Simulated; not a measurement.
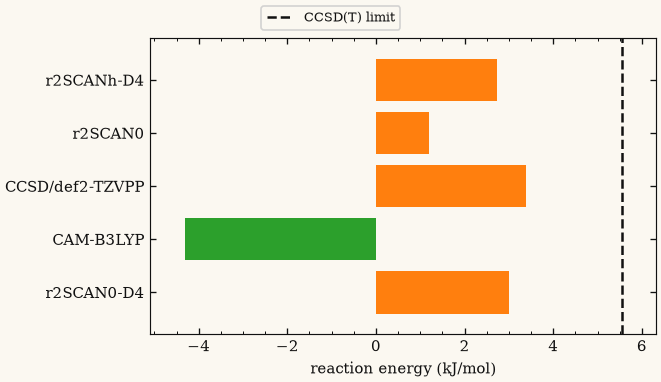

Electronic reaction energy of AlBSi₂H₈O ([AlH2][O]B[SiH2][SiH3]) + BH₃ (B) → AlB₂H₅O (BB[O][AlH2]) + Si₂H₆ ([SiH3][SiH3]) (SMILES in brackets) at several levels (functionals in def2-TZVPP unless a basis is named), isolated molecules at PBE0-D4 triple-zeta geometries, minima by their frequencies, no zero-point or thermal terms. The line is frozen-core CCSD(T) at the basis limit (MP2 extrapolated from triple and quadruple zeta, plus CCSD(T) less MP2 in a smaller set). No dispersion term is added to r2SCAN0 and CAM-B3LYP. The distance of CCSD/def2-TZVPP to the limit includes basis error.

### Which level comes closest to the line (CCSD(T) limit), and which misses most?

Closest CCSD/def2-TZVPP (3.4 kJ/mol), against 5.5 kJ/mol; farthest CAM-B3LYP (−4.3 kJ/mol).

### Give the values.

```
          level  kJ/mol  less CCSD(T) limit
     r2SCANh-D4     2.7                −2.8
        r2SCAN0     1.2                −4.4
CCSD/def2-TZVPP     3.4                −2.2
      CAM-B3LYP    −4.3                −9.8
     r2SCAN0-D4     3.0                −2.6
  CCSD(T) limit     5.5                 0.0
```

Caveats: one conformer of each flexible molecule.
